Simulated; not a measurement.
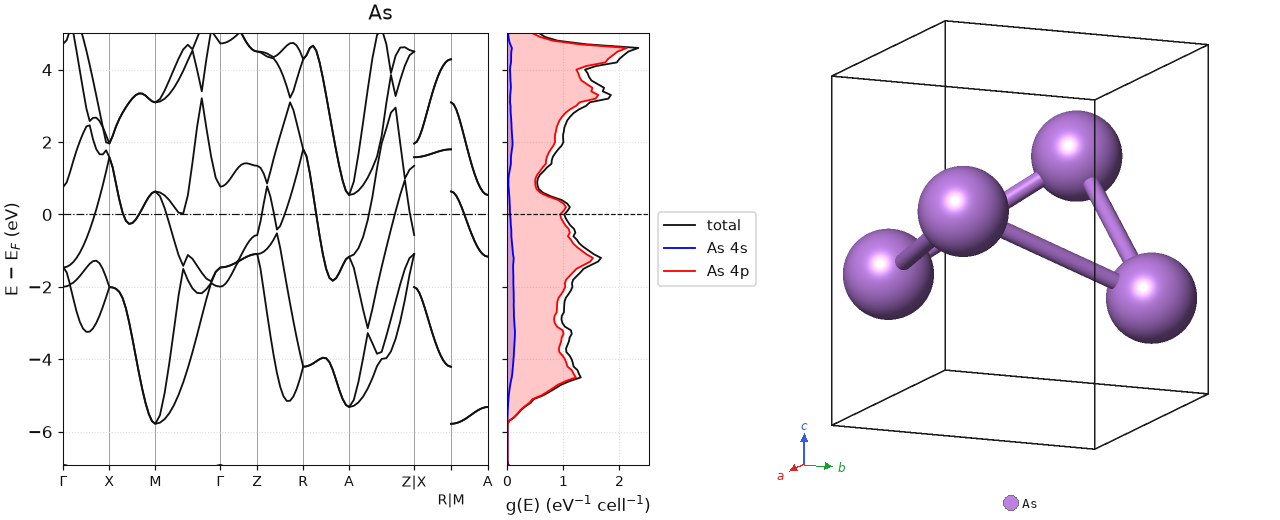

Band structure and density of states, beside the structure. Energies are counted from the Fermi level. The partial curves are projected on Löwdin-orthogonalised atomic shells.

Input of the run:

```
crystal:
  lattice:
    - [3.326201163, 0.0, 0.0]
    - [0.0, 3.326159658, 0.0]
    - [0.0, 0.0, 4.1469796233]
  atoms:
    - { symbol: As, position: [0.0, 0.0, 0.6466926731] }
    - { symbol: As, position: [0.5, 0.5, 0.3533073269] }
basis:
  ecutwfc: 420
kpoints:
  mp_grid: { grid: [16, 16, 14] }
  band_path:
    path:
      - [[0.0, 0.0, 0.0], [0.0, 0.49999688, 0.0], [0.50000312, 0.49999688, 0.0], [0.0, 0.0, 0.0], [0.0, 0.0, 0.5], [0.0, 0.49999688, 0.5], [0.50000312, 0.49999688, 0.5], [0.0, 0.0, 0.5]]
      - [[0.0, 0.49999688, 0.0], [0.0, 0.49999688, 0.5]]
      - [[0.50000312, 0.49999688, 0.0], [0.50000312, 0.49999688, 0.5]]
    npoints: 14
hamiltonian:
  xc: pbe
scf:
  occupations: { method: gaussian, width: 0.1 }
  n_extra_bands: 6
output:
  forces: true
  stress: true
  eigenvalues: true
  populations: true
  dos: { projected: true, de: 0.02, nscf_kmesh: { grid: [20, 20, 17] } }
  bader: true
  write_density: true
  write_potential: true
  elf: true
  volumetric_format: npy
```

Command:
```bash
dft run input.yaml --threads 1 --pin off --max-ram 2560MiB --backend cpu --events-out ev --progress --plain --runs-dir out
```

> Metal, semiconductor or insulator?

A metal: 2 bands cross the Fermi level along this path.

> Which levels at M lie nearest to the Fermi level?

At M the nearest levels lie 5.78 eV below and 0.64 eV above the Fermi level.

The structure is an invented one, so it need not be a known or stable phase.

Cost: the PBE single point behind this (2 atoms in its input) took 2.4 min of wall time on one thread of Arm Neoverse N1, with a peak memory of 0.9 GiB. The host was shared with other jobs. The program was a development build.
